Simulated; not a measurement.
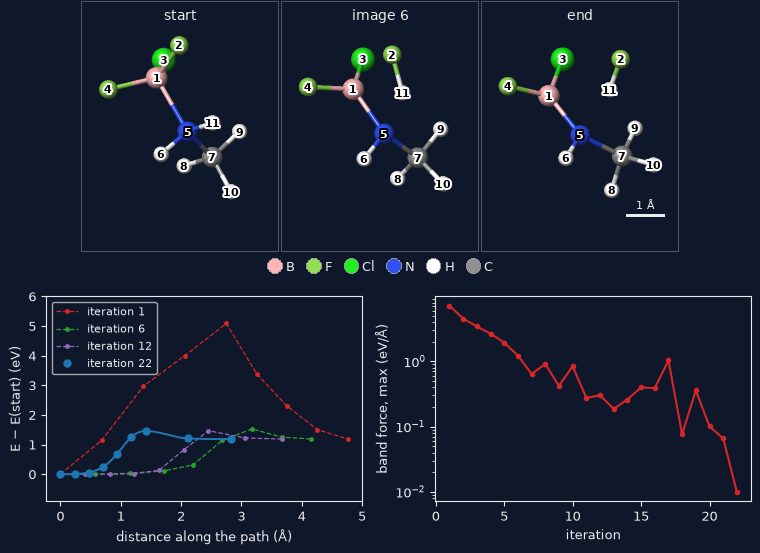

A nudged-elastic-band calculation for CH5BClF2N. Images are numbered from 0 (start) to 8 (end). The plot follows the band through its iterations. The picture is a ball-and-stick view, seen from a free direction.

Theory: RKS PBE-D4/def2-SVP. Settings: 7 movable images; climbing image; force threshold 0.05 eV/Å; iteration limit 60; starting path through a guess of the saddle point.

> How did the profile develop, and is the result final?

The result is final at these settings. The band converged in 22 iterations. The largest component of the band force went from 7.2 to 0.0099 eV/Å. The climbing image converged on the top of the path. Its vibrational analysis gives one imaginary mode (493i cm⁻¹), as a transition state must have. The first iteration put the highest image at 5.09 eV. The energy climbs by 1.46 eV to image 6 and then falls by 0.27 eV, so the end point sits at +1.19 eV.

Cost: 3.1 min on 4 threads of Arm Neoverse V1, on a shared host, peak memory 0.16 GiB.
